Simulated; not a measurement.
ClHOZn···H$_{2}$O

Input

```
crystal:
  periodic: [false, false, false]
  atoms:
    - { symbol: Zn, position_ang: [0.0, 0.0, 0.0] }
    - { symbol: Cl, position_ang: [0.0, 0.0, 2.59] }
    - { symbol: O, position_ang: [0.0, 0.0, -1.79] }
    - { symbol: H, position_ang: [0.2547, -0.9174, -2.1271] }
    - { symbol: O, position_ang: [-1.9515, -0.354, 0.659] }
    - { symbol: H, position_ang: [-2.3935, -1.0323, 0.0551] }
    - { symbol: H, position_ang: [-1.394, -0.2528, 1.8346] }
basis:
  gaussian: { orbitals: def2-SVPD }
hamiltonian:
  xc: { name: BHLYP }
relax:
  f_tol: 0.15
  max_steps: 25
  restrain:
    - { distance: [0, 4], at: 2.99, k: 30.0 }
    - { distance: [6, 1], at: 2.57, k: 30.0 }
    - { distance: [0, 1], at: 2.24, k: 30.0 }
    - { distance: [6, 4], at: 1.01, k: 30.0 }
output:
  orbitals: {}
```

Command:

```sh
dft run input.yaml --threads 4 --pin off --max-ram 5120MiB --backend cpu --events-out ev --progress --plain --runs-dir out
```

The fields are those of the run's last geometry, not of the input's.

Not at a stationary point (largest force 1.1 eV/Å).

All numbers below come from RKS BHLYP/def2-SVPD.

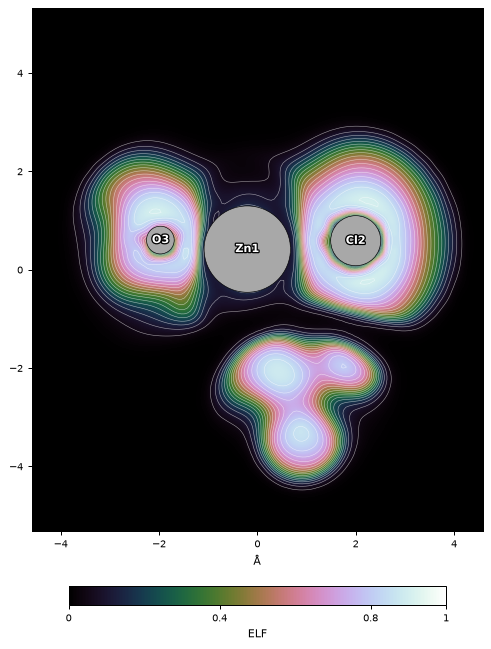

Figure 1. ELF on the plane of atoms Cl2, Zn1 and O3. Grey discs cover the atomic cores.

What do the fields say about this system?

Answer. The section cuts through Zn, Cl and O sites. Zn–O (1.78 Å): the ELF peaks at about 0.85 in the valence shell of O, 0.6 Å from its nucleus, and is about 0.15 at the midpoint. Zn–Cl (2.21 Å): the ELF peaks at about 0.85 in the valence shell of Cl, 0.9 Å from its nucleus, and is about 0.50 at the midpoint. The ELF also peaks beside O5, Cl2 and O3, away from the bonds: lone-pair regions.

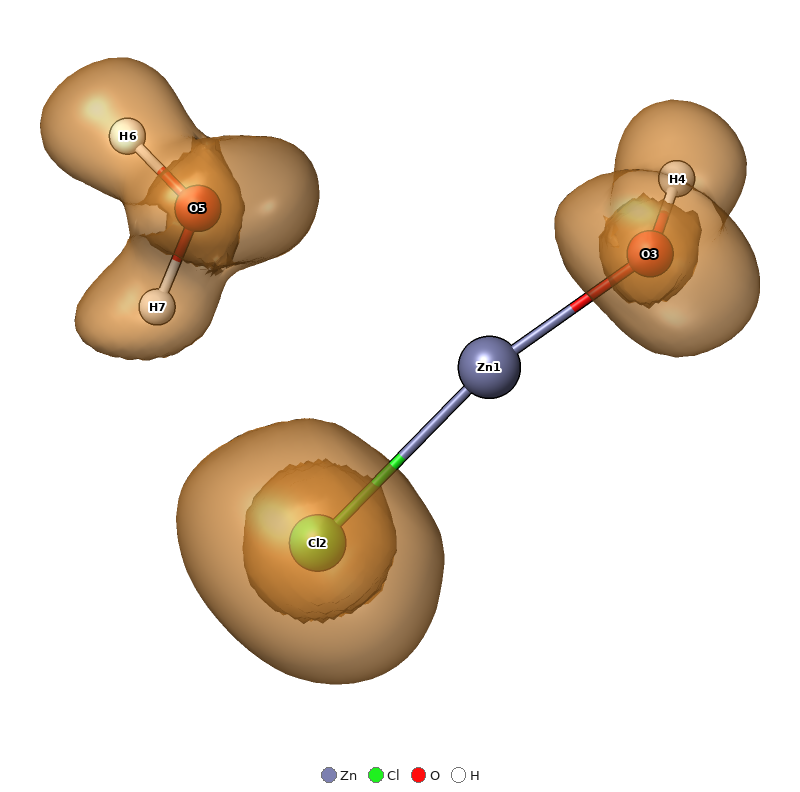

Figure 2. Isosurface of the ELF at 0.75 (orange), seen across its widest extent. Only the valence region is drawn (cores and ρ < 0.01 e/Å³ removed).

Identify the bonds, lone pairs and shells in this picture.

Answer. The surface consists of one region wrapped around Cl (its valence shell) and two joined regions spread over several atoms (H, O), in which their bonds and any lone pairs are merged.


Zn1···O5 (2.98 Å): the ELF dips to about 0 between them.

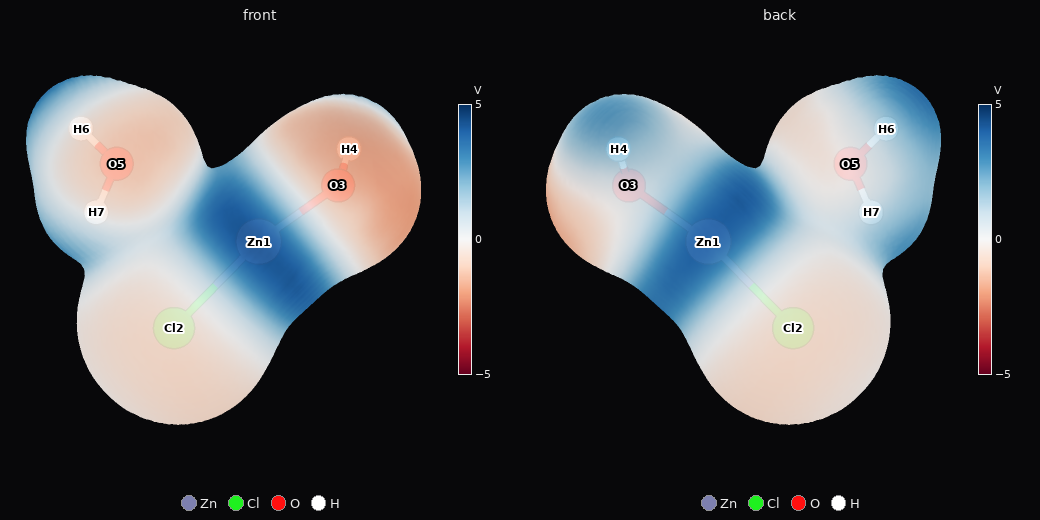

Figure 3. The molecular electrostatic potential painted on the density surface at 0.004 e/bohr³, seen from the front and from behind; the colour scale runs from red (negative) to blue (positive).

Where is the surface potential most negative and most positive?

Answer. The most negative region (about −2.0 V, or −46 kcal/mol for a unit charge) lies over O3, the most positive (about +4.2 V, or +97 kcal/mol for a unit charge) over Zn1. O3 is a likely acceptor of a hydrogen bond.

The BHLYP/def2-SVPD relaxation behind this (7 atoms in its input) took 36 s on 4 threads of Arm Neoverse V2, with a peak memory of 0.33 GiB. The host was shared with other jobs. The program was a development build.
